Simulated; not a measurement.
**Molecular dynamics of HfSiH₄Cl₂F₂ (part 1 of 4)**

- system: HfSiH₄Cl₂F₂
- method: RKS PBE-D4/def2-SVP

It belongs to a series of runs on one base structure; here: dynamics from the highest image of the converged band. Figures and captions count atoms from 1; the log counts them from 0 in places.

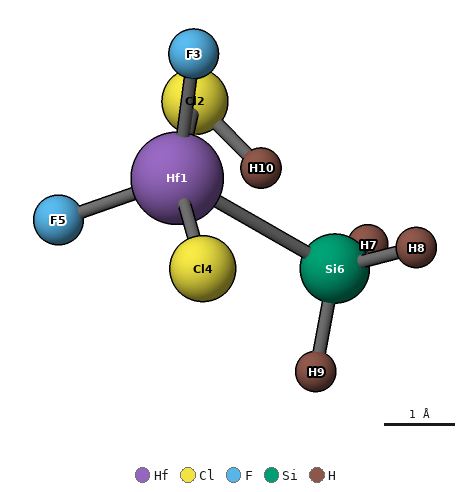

**Figure 1.** The input geometry (ball-and-stick view, seen at a tilt; atoms are numbered from 1 in the order of the input). Sticks mark near contacts. Bond lengths as drawn: Cl–H 1.39 Å, Cl–Hf 2.35 to 2.77 Å, F–Hf 1.91 Å, Hf–Si 2.82 Å and H–Si 1.51 to 1.52 Å.

Input file
```yaml
crystal:
  periodic: [false, false, false]
  atoms:
    - { symbol: Hf, position_ang: [0.016115, 0.320908, -0.113946] }
    - { symbol: Cl, position_ang: [1.206921, -0.574735, 2.221891] }
    - { symbol: F, position_ang: [1.360455, -0.712977, -0.998811] }
    - { symbol: Cl, position_ang: [-0.801078, 1.718463, -1.816262] }
    - { symbol: F, position_ang: [-1.56299, -0.513288, 0.570342] }
    - { symbol: Si, position_ang: [0.853509, 2.698883, 1.1462] }
    - { symbol: H, position_ang: [1.566514, 2.626256, 2.489844] }
    - { symbol: H, position_ang: [1.816169, 3.401566, 0.224224] }
    - { symbol: H, position_ang: [-0.362087, 3.555577, 1.388148] }
    - { symbol: H, position_ang: [1.195373, 0.806347, 2.026369] }
basis:
  gaussian: { orbitals: def2-SVP }
hamiltonian:
  xc: pbe
  dispersion: d4
md:
  timestep: 0.5
  n_steps: 200
  ensemble: nve
  temperature: 300.0
  initial_velocities: maxwell_boltzmann
  seed: 3574
```

Machine: 4 threads of Intel Xeon @ 2.50GHz (Skylake/Cascade Lake), 12 GiB of memory available, shared host.

Launch command:
```bash
dft run input.yaml --threads 4 --pin off --max-ram 5120MiB --backend cpu --events-out ev --progress --plain --runs-dir out
```

Output
```
Engine: dft, x86_64-unknown-linux-gnu
Functional definition: PBE
  parameter kappa = 0.804
  parameter beta = 0.06672455060314922
  exchange = pbe_x(kappa = kappa, mu = beta*pi^2/3)
  correlation = pbe_c(beta = beta)
1428 factors; their error is unknown
mean field evaluation 1: about -39696.8918 eV, gradient 5.1e1 eV
mean field evaluation 2: about -39637.0297 eV, gradient 2.0e2 eV
mean field evaluation 4: about -39701.4709 eV, gradient 9.4e0 eV
mean field evaluation 8: about -39701.7163 eV, gradient 2.4e-1 eV
mean field evaluation 16: about -39701.5906 eV, gradient 9.8e-4 eV
mean field -39701.59061828 eV, -1459.0065445172 hartree, gradient 2.0e-5 eV, S^2 0.000000; 0 other end points of the search recorded, 0 dependent functions left out
the calculation of the forces begins
reference -39701.59069251 eV, -1459.0065472452 hartree; 41, 41 occupied and 93, 93 virtual orbitals, 1428 factors
md step     0: t =     0.00 fs  T =   300.0 K  F+E_penalty+E_count = -39701.87019316 eV  E_kin = 0.310224 eV  conserved = -39701.55996917 eV  (30 SCF iters)
these checks for a lower state are left out or cut short: starts, cluster_reference, orbital_swaps, neighbouring_geometries, increment
1428 factors; their error is unknown
mean field -39701.58885840 eV, -1459.0064798428 hartree, gradient 1.3e-5 eV, S^2 0.000000; 0 other end points of the search recorded, 0 dependent functions left out
the calculation of the forces begins
reference -39701.58893264 eV, -1459.0064825711 hartree; 41, 41 occupied and 93, 93 virtual orbitals, 1428 factors
md step     1: t =     0.50 fs  T =   298.2 K  F+E_penalty+E_count = -39701.86835346 eV  E_kin = 0.308397 eV  conserved = -39701.55995669 eV  (32 SCF iters, 3 dispersion substeps)
[... from here on the SCF iterations and repeated set-up lines of each step are left out, up to the last step ...]
md step     2: t =     1.00 fs  T =   293.0 K  F+E_penalty+E_count = -39701.86294202 eV  E_kin = 0.303021 eV  conserved = -39701.55992129 eV  (32 SCF iters, 3 dispersion substeps)
md step     3: t =     1.50 fs  T =   284.9 K  F+E_penalty+E_count = -39701.85451416 eV  E_kin = 0.294645 eV  conserved = -39701.55986899 eV  (32 SCF iters, 3 dispersion substeps)
md step     4: t =     2.00 fs  T =   274.7 K  F+E_penalty+E_count = -39701.84388717 eV  E_kin = 0.284079 eV  conserved = -39701.55980809 eV  (32 SCF iters, 3 dispersion substeps)
md step     5: t =     2.50 fs  T =   263.3 K  F+E_penalty+E_count = -39701.83201701 eV  E_kin = 0.272269 eV  conserved = -39701.55974754 eV  (32 SCF iters, 3 dispersion substeps)
md step     6: t =     3.00 fs  T =   251.6 K  F+E_penalty+E_count = -39701.81986431 eV  E_kin = 0.260170 eV  conserved = -39701.55969416 eV  (32 SCF iters, 3 dispersion substeps)
md step     7: t =     3.50 fs  T =   240.4 K  F+E_penalty+E_count = -39701.80827455 eV  E_kin = 0.248620 eV  conserved = -39701.55965438 eV  (32 SCF iters, 3 dispersion substeps)
md step     8: t =     4.00 fs  T =   230.4 K  F+E_penalty+E_count = -39701.79787953 eV  E_kin = 0.238248 eV  conserved = -39701.55963196 eV  (31 SCF iters, 3 dispersion substeps)
md step     9: t =     4.50 fs  T =   221.8 K  F+E_penalty+E_count = -39701.78903740 eV  E_kin = 0.229409 eV  conserved = -39701.55962803 eV  (31 SCF iters, 3 dispersion substeps)
md step    10: t =     5.00 fs  T =   214.9 K  F+E_penalty+E_count = -39701.78181367 eV  E_kin = 0.222172 eV  conserved = -39701.55964125 eV  (31 SCF iters, 3 dispersion substeps)
md step    11: t =     5.50 fs  T =   209.2 K  F+E_penalty+E_count = -39701.77600175 eV  E_kin = 0.216334 eV  conserved = -39701.55966814 eV  (31 SCF iters, 3 dispersion substeps)
md step    12: t =     6.00 fs  T =   204.5 K  F+E_penalty+E_count = -39701.77117704 eV  E_kin = 0.211473 eV  conserved = -39701.55970395 eV  (32 SCF iters, 3 dispersion substeps)
md step    13: t =     6.50 fs  T =   200.2 K  F+E_penalty+E_count = -39701.76677455 eV  E_kin = 0.207031 eV  conserved = -39701.55974334 eV  (32 SCF iters, 3 dispersion substeps)
md step    14: t =     7.00 fs  T =   195.7 K  F+E_penalty+E_count = -39701.76217976 eV  E_kin = 0.202400 eV  conserved = -39701.55978019 eV  (32 SCF iters, 3 dispersion substeps)
md step    15: t =     7.50 fs  T =   190.5 K  F+E_penalty+E_count = -39701.75682463 eV  E_kin = 0.197017 eV  conserved = -39701.55980736 eV  (32 SCF iters, 3 dispersion substeps)
md step    16: t =     8.00 fs  T =   184.2 K  F+E_penalty+E_count = -39701.75028514 eV  E_kin = 0.190464 eV  conserved = -39701.55982084 eV  (32 SCF iters, 3 dispersion substeps)
md step    17: t =     8.50 fs  T =   176.5 K  F+E_penalty+E_count = -39701.74236007 eV  E_kin = 0.182544 eV  conserved = -39701.55981604 eV  (32 SCF iters, 3 dispersion substeps)
md step    18: t =     9.00 fs  T =   167.6 K  F+E_penalty+E_count = -39701.73313658 eV  E_kin = 0.173345 eV  conserved = -39701.55979193 eV  (31 SCF iters, 3 dispersion substeps)
md step    19: t =     9.50 fs  T =   157.9 K  F+E_penalty+E_count = -39701.72301540 eV  E_kin = 0.163267 eV  conserved = -39701.55974872 eV  (32 SCF iters, 3 dispersion substeps)
md step    20: t =    10.00 fs  T =   148.0 K  F+E_penalty+E_count = -39701.71269418 eV  E_kin = 0.153002 eV  conserved = -39701.55969171 eV  (32 SCF iters, 3 dispersion substeps)
md step    21: t =    10.50 fs  T =   138.7 K  F+E_penalty+E_count = -39701.70308746 eV  E_kin = 0.143458 eV  conserved = -39701.55962911 eV  (32 SCF iters, 3 dispersion substeps)
md step    22: t =    11.00 fs  T =   131.1 K  F+E_penalty+E_count = -39701.69519166 eV  E_kin = 0.135620 eV  conserved = -39701.55957209 eV  (32 SCF iters, 3 dispersion substeps)
md step    23: t =    11.50 fs  T =   126.1 K  F+E_penalty+E_count = -39701.68990782 eV  E_kin = 0.130375 eV  conserved = -39701.55953263 eV  (32 SCF iters, 3 dispersion substeps)
md step    24: t =    12.00 fs  T =   124.1 K  F+E_penalty+E_count = -39701.68785750 eV  E_kin = 0.128338 eV  conserved = -39701.55951997 eV  (32 SCF iters, 3 dispersion substeps)
md step    25: t =    12.50 fs  T =   125.4 K  F+E_penalty+E_count = -39701.68923865 eV  E_kin = 0.129700 eV  conserved = -39701.55953826 eV  (32 SCF iters, 3 dispersion substeps)
md step    26: t =    13.00 fs  T =   129.8 K  F+E_penalty+E_count = -39701.69376223 eV  E_kin = 0.134177 eV  conserved = -39701.55958491 eV  (32 SCF iters, 3 dispersion substeps)
md step    27: t =    13.50 fs  T =   136.4 K  F+E_penalty+E_count = -39701.70069224 eV  E_kin = 0.141041 eV  conserved = -39701.55965146 eV  (32 SCF iters, 3 dispersion substeps)
md step    28: t =    14.00 fs  T =   144.3 K  F+E_penalty+E_count = -39701.70898008 eV  E_kin = 0.149255 eV  conserved = -39701.55972486 eV  (32 SCF iters, 3 dispersion substeps)
md step    29: t =    14.50 fs  T =   152.5 K  F+E_penalty+E_count = -39701.71746222 eV  E_kin = 0.157670 eV  conserved = -39701.55979175 eV  (32 SCF iters, 3 dispersion substeps)
md step    30: t =    15.00 fs  T =   159.8 K  F+E_penalty+E_count = -39701.72506875 eV  E_kin = 0.165228 eV  conserved = -39701.55984085 eV  (32 SCF iters, 3 dispersion substeps)
md step    31: t =    15.50 fs  T =   165.5 K  F+E_penalty+E_count = -39701.73099957 eV  E_kin = 0.171134 eV  conserved = -39701.55986592 eV  (32 SCF iters, 3 dispersion substeps)
md step    32: t =    16.00 fs  T =   169.2 K  F+E_penalty+E_count = -39701.73483317 eV  E_kin = 0.174968 eV  conserved = -39701.55986531 eV  (32 SCF iters, 3 dispersion substeps)
md step    33: t =    16.50 fs  T =   170.9 K  F+E_penalty+E_count = -39701.73655835 eV  E_kin = 0.176718 eV  conserved = -39701.55984004 eV  (32 SCF iters, 3 dispersion substeps)
md step    34: t =    17.00 fs  T =   170.9 K  F+E_penalty+E_count = -39701.73654075 eV  E_kin = 0.176743 eV  conserved = -39701.55979778 eV  (32 SCF iters, 3 dispersion substeps)
md step    35: t =    17.50 fs  T =   169.9 K  F+E_penalty+E_count = -39701.73542378 eV  E_kin = 0.175678 eV  conserved = -39701.55974563 eV  (32 SCF iters, 3 dispersion substeps)
md step    36: t =    18.00 fs  T =   168.6 K  F+E_penalty+E_count = -39701.73400675 eV  E_kin = 0.174314 eV  conserved = -39701.55969290 eV  (32 SCF iters, 3 dispersion substeps)
md step    37: t =    18.50 fs  T =   167.7 K  F+E_penalty+E_count = -39701.73310646 eV  E_kin = 0.173459 eV  conserved = -39701.55964767 eV  (32 SCF iters, 3 dispersion substeps)
md step    38: t =    19.00 fs  T =   168.1 K  F+E_penalty+E_count = -39701.73343148 eV  E_kin = 0.173815 eV  conserved = -39701.55961602 eV  (31 SCF iters, 3 dispersion substeps)
md step    39: t =    19.50 fs  T =   170.1 K  F+E_penalty+E_count = -39701.73548319 eV  E_kin = 0.175882 eV  conserved = -39701.55960147 eV  (32 SCF iters, 3 dispersion substeps)
md step    40: t =    20.00 fs  T =   174.0 K  F+E_penalty+E_count = -39701.73949521 eV  E_kin = 0.179890 eV  conserved = -39701.55960521 eV  (32 SCF iters, 3 dispersion substeps)
md step    41: t =    20.50 fs  T =   179.7 K  F+E_penalty+E_count = -39701.74541462 eV  E_kin = 0.185789 eV  conserved = -39701.55962590 eV  (31 SCF iters, 3 dispersion substeps)
md step    42: t =    21.00 fs  T =   186.9 K  F+E_penalty+E_count = -39701.75292382 eV  E_kin = 0.193264 eV  conserved = -39701.55965965 eV  (31 SCF iters, 3 dispersion substeps)
md step    43: t =    21.50 fs  T =   195.1 K  F+E_penalty+E_count = -39701.76149738 eV  E_kin = 0.201796 eV  conserved = -39701.55970125 eV  (31 SCF iters, 3 dispersion substeps)
md step    44: t =    22.00 fs  T =   203.8 K  F+E_penalty+E_count = -39701.77048291 eV  E_kin = 0.210737 eV  conserved = -39701.55974565 eV  (31 SCF iters, 3 dispersion substeps)
md step    45: t =    22.50 fs  T =   212.2 K  F+E_penalty+E_count = -39701.77919291 eV  E_kin = 0.219406 eV  conserved = -39701.55978693 eV  (31 SCF iters, 3 dispersion substeps)
md step    46: t =    23.00 fs  T =   219.7 K  F+E_penalty+E_count = -39701.78700139 eV  E_kin = 0.227184 eV  conserved = -39701.55981774 eV  (31 SCF iters, 3 dispersion substeps)
md step    47: t =    23.50 fs  T =   225.9 K  F+E_penalty+E_count = -39701.79344106 eV  E_kin = 0.233608 eV  conserved = -39701.55983356 eV  (31 SCF iters, 3 dispersion substeps)
md step    48: t =    24.00 fs  T =   230.6 K  F+E_penalty+E_count = -39701.79828140 eV  E_kin = 0.238451 eV  conserved = -39701.55983049 eV  (31 SCF iters, 3 dispersion substeps)
md step    49: t =    24.50 fs  T =   233.8 K  F+E_penalty+E_count = -39701.80158919 eV  E_kin = 0.241782 eV  conserved = -39701.55980735 eV  (31 SCF iters, 3 dispersion substeps)
md step    50: t =    25.00 fs  T =   235.9 K  F+E_penalty+E_count = -39701.80375188 eV  E_kin = 0.243987 eV  conserved = -39701.55976504 eV  (31 SCF iters, 3 dispersion substeps)
md step    51: t =    25.50 fs  T =   237.6 K  F+E_penalty+E_count = -39701.80545628 eV  E_kin = 0.245748 eV  conserved = -39701.55970813 eV  (31 SCF iters, 3 dispersion substeps)
md step    52: t =    26.00 fs  T =   239.8 K  F+E_penalty+E_count = -39701.80760990 eV  E_kin = 0.247965 eV  conserved = -39701.55964482 eV  (31 SCF iters, 3 dispersion substeps)
md step    53: t =    26.50 fs  T =   243.3 K  F+E_penalty+E_count = -39701.81120824 eV  E_kin = 0.251621 eV  conserved = -39701.55958682 eV  (31 SCF iters, 3 dispersion substeps)
md step    54: t =    27.00 fs  T =   249.1 K  F+E_penalty+E_count = -39701.81716113 eV  E_kin = 0.257616 eV  conserved = -39701.55954506 eV  (31 SCF iters, 3 dispersion substeps)
md step    55: t =    27.50 fs  T =   257.8 K  F+E_penalty+E_count = -39701.82611897 eV  E_kin = 0.266590 eV  conserved = -39701.55952860 eV  (31 SCF iters, 3 dispersion substeps)
md step    56: t =    28.00 fs  T =   269.6 K  F+E_penalty+E_count = -39701.83833660 eV  E_kin = 0.278795 eV  conserved = -39701.55954170 eV  (31 SCF iters, 3 dispersion substeps)
md step    57: t =    28.50 fs  T =   284.3 K  F+E_penalty+E_count = -39701.85361527 eV  E_kin = 0.294034 eV  conserved = -39701.55958172 eV  (31 SCF iters, 3 dispersion substeps)
md step    58: t =    29.00 fs  T =   301.4 K  F+E_penalty+E_count = -39701.87134413 eV  E_kin = 0.311704 eV  conserved = -39701.55964043 eV  (32 SCF iters, 3 dispersion substeps)
md step    59: t =    29.50 fs  T =   320.0 K  F+E_penalty+E_count = -39701.89063045 eV  E_kin = 0.330924 eV  conserved = -39701.55970619 eV  (31 SCF iters, 3 dispersion substeps)
md step    60: t =    30.00 fs  T =   339.2 K  F+E_penalty+E_count = -39701.91048477 eV  E_kin = 0.350718 eV  conserved = -39701.55976673 eV  (31 SCF iters, 3 dispersion substeps)
md step    61: t =    30.50 fs  T =   358.0 K  F+E_penalty+E_count = -39701.93001414 eV  E_kin = 0.370202 eV  conserved = -39701.55981192 eV  (31 SCF iters, 3 dispersion substeps)
md step    62: t =    31.00 fs  T =   375.9 K  F+E_penalty+E_count = -39701.94857874 eV  E_kin = 0.388743 eV  conserved = -39701.55983544 eV  (31 SCF iters, 3 dispersion substeps)
md step    63: t =    31.50 fs  T =   392.7 K  F+E_penalty+E_count = -39701.96588419 eV  E_kin = 0.406047 eV  conserved = -39701.55983755 eV  (31 SCF iters, 3 dispersion substeps)
md step    64: t =    32.00 fs  T =   408.3 K  F+E_penalty+E_count = -39701.98199172 eV  E_kin = 0.422170 eV  conserved = -39701.55982167 eV  (31 SCF iters, 3 dispersion substeps)
md step    65: t =    32.50 fs  T =   423.0 K  F+E_penalty+E_count = -39701.99726080 eV  E_kin = 0.437466 eV  conserved = -39701.55979504 eV  (31 SCF iters, 3 dispersion substeps)
md step    66: t =    33.00 fs  T =   437.6 K  F+E_penalty+E_count = -39702.01223321 eV  E_kin = 0.452467 eV  conserved = -39701.55976668 eV  (31 SCF iters, 3 dispersion substeps)
md step    67: t =    33.50 fs  T =   452.3 K  F+E_penalty+E_count = -39702.02748562 eV  E_kin = 0.467738 eV  conserved = -39701.55974715 eV  (31 SCF iters, 3 dispersion substeps)
md step    68: t =    34.00 fs  T =   467.8 K  F+E_penalty+E_count = -39702.04347156 eV  E_kin = 0.483727 eV  conserved = -39701.55974480 eV  (31 SCF iters, 3 dispersion substeps)
md step    69: t =    34.50 fs  T =   484.1 K  F+E_penalty+E_count = -39702.06038782 eV  E_kin = 0.500623 eV  conserved = -39701.55976484 eV  (31 SCF iters, 3 dispersion substeps)
md step    70: t =    35.00 fs  T =   501.2 K  F+E_penalty+E_count = -39702.07809052 eV  E_kin = 0.518283 eV  conserved = -39701.55980766 eV  (31 SCF iters, 3 dispersion substeps)
md step    71: t =    35.50 fs  T =   518.5 K  F+E_penalty+E_count = -39702.09608479 eV  E_kin = 0.536217 eV  conserved = -39701.55986776 eV  (31 SCF iters, 3 dispersion substeps)
md step    72: t =    36.00 fs  T =   535.4 K  F+E_penalty+E_count = -39702.11360050 eV  E_kin = 0.553666 eV  conserved = -39701.55993451 eV  (31 SCF iters, 3 dispersion substeps)
md step    73: t =    36.50 fs  T =   551.0 K  F+E_penalty+E_count = -39702.12974679 eV  E_kin = 0.569752 eV  conserved = -39701.55999455 eV  (30 SCF iters, 3 dispersion substeps)
md step    74: t =    37.00 fs  T =   564.4 K  F+E_penalty+E_count = -39702.14371136 eV  E_kin = 0.583677 eV  conserved = -39701.56003417 eV  (31 SCF iters, 3 dispersion substeps)
md step    75: t =    37.50 fs  T =   575.3 K  F+E_penalty+E_count = -39702.15495392 eV  E_kin = 0.594908 eV  conserved = -39701.56004602 eV  (31 SCF iters, 3 dispersion substeps)
md step    76: t =    38.00 fs  T =   583.4 K  F+E_penalty+E_count = -39702.16332201 eV  E_kin = 0.603291 eV  conserved = -39701.56003098 eV  (31 SCF iters, 3 dispersion substeps)
md step    77: t =    38.50 fs  T =   589.0 K  F+E_penalty+E_count = -39702.16904446 eV  E_kin = 0.609046 eV  conserved = -39701.55999878 eV  (31 SCF iters, 3 dispersion substeps)
md step    78: t =    39.00 fs  T =   592.4 K  F+E_penalty+E_count = -39702.17259525 eV  E_kin = 0.612631 eV  conserved = -39701.55996456 eV  (32 SCF iters, 3 dispersion substeps)
md step    79: t =    39.50 fs  T =   594.3 K  F+E_penalty+E_count = -39702.17448089 eV  E_kin = 0.614539 eV  conserved = -39701.55994225 eV  (31 SCF iters, 3 dispersion substeps)
md step    80: t =    40.00 fs  T =   594.8 K  F+E_penalty+E_count = -39702.17504839 eV  E_kin = 0.615111 eV  conserved = -39701.55993778 eV  (31 SCF iters, 3 dispersion substeps)
md step    81: t =    40.50 fs  T =   594.2 K  F+E_penalty+E_count = -39702.17441014 eV  E_kin = 0.614465 eV  conserved = -39701.55994479 eV  (31 SCF iters, 3 dispersion substeps)
md step    82: t =    41.00 fs  T =   592.4 K  F+E_penalty+E_count = -39702.17253074 eV  E_kin = 0.612582 eV  conserved = -39701.55994905 eV  (31 SCF iters, 3 dispersion substeps)
md step    83: t =    41.50 fs  T =   589.4 K  F+E_penalty+E_count = -39702.16943190 eV  E_kin = 0.609496 eV  conserved = -39701.55993540 eV  (32 SCF iters, 3 dispersion substeps)
md step    84: t =    42.00 fs  T =   585.6 K  F+E_penalty+E_count = -39702.16541507 eV  E_kin = 0.605521 eV  conserved = -39701.55989431 eV  (31 SCF iters, 3 dispersion substeps)
md step    85: t =    42.50 fs  T =   581.6 K  F+E_penalty+E_count = -39702.16119651 eV  E_kin = 0.601370 eV  conserved = -39701.55982642 eV  (31 SCF iters, 3 dispersion substeps)
md step    86: t =    43.00 fs  T =   578.4 K  F+E_penalty+E_count = -39702.15789299 eV  E_kin = 0.598151 eV  conserved = -39701.55974179 eV  (31 SCF iters, 3 dispersion substeps)
md step    87: t =    43.50 fs  T =   577.5 K  F+E_penalty+E_count = -39702.15686859 eV  E_kin = 0.597211 eV  conserved = -39701.55965714 eV  (31 SCF iters, 3 dispersion substeps)
md step    88: t =    44.00 fs  T =   580.1 K  F+E_penalty+E_count = -39702.15949551 eV  E_kin = 0.599909 eV  conserved = -39701.55958672 eV  (30 SCF iters, 3 dispersion substeps)
md step    89: t =    44.50 fs  T =   587.4 K  F+E_penalty+E_count = -39702.16691875 eV  E_kin = 0.607377 eV  conserved = -39701.55954172 eV  (31 SCF iters, 3 dispersion substeps)
md step    90: t =    45.00 fs  T =   599.9 K  F+E_penalty+E_count = -39702.17987814 eV  E_kin = 0.620349 eV  conserved = -39701.55952887 eV  (31 SCF iters, 3 dispersion substeps)
md step    91: t =    45.50 fs  T =   618.0 K  F+E_penalty+E_count = -39702.19862026 eV  E_kin = 0.639074 eV  conserved = -39701.55954602 eV  (31 SCF iters, 3 dispersion substeps)
md step    92: t =    46.00 fs  T =   641.5 K  F+E_penalty+E_count = -39702.22291735 eV  E_kin = 0.663330 eV  conserved = -39701.55958723 eV  (31 SCF iters, 3 dispersion substeps)
md step    93: t =    46.50 fs  T =   669.7 K  F+E_penalty+E_count = -39702.25216130 eV  E_kin = 0.692519 eV  conserved = -39701.55964223 eV  (31 SCF iters, 3 dispersion substeps)
md step    94: t =    47.00 fs  T =   701.9 K  F+E_penalty+E_count = -39702.28551210 eV  E_kin = 0.725810 eV  conserved = -39701.55970213 eV  (31 SCF iters, 3 dispersion substeps)
md step    95: t =    47.50 fs  T =   737.2 K  F+E_penalty+E_count = -39702.32205033 eV  E_kin = 0.762294 eV  conserved = -39701.55975601 eV  (31 SCF iters, 3 dispersion substeps)
md step    96: t =    48.00 fs  T =   774.7 K  F+E_penalty+E_count = -39702.36092293 eV  E_kin = 0.801124 eV  conserved = -39701.55979903 eV  (31 SCF iters, 3 dispersion substeps)
md step    97: t =    48.50 fs  T =   813.9 K  F+E_penalty+E_count = -39702.40143837 eV  E_kin = 0.841610 eV  conserved = -39701.55982805 eV  (32 SCF iters, 3 dispersion substeps)
md step    98: t =    49.00 fs  T =   854.2 K  F+E_penalty+E_count = -39702.44312449 eV  E_kin = 0.883282 eV  conserved = -39701.55984219 eV  (31 SCF iters, 3 dispersion substeps)
```

Timing: the PBE-D4/def2-SVP dynamics run behind this (10 atoms in its input) took 9.8 min (wall time) on 4 threads of Intel Xeon Platinum 8259CL (Skylake/Cascade Lake). The machine was shared, so the time is rough. The program was a development build.
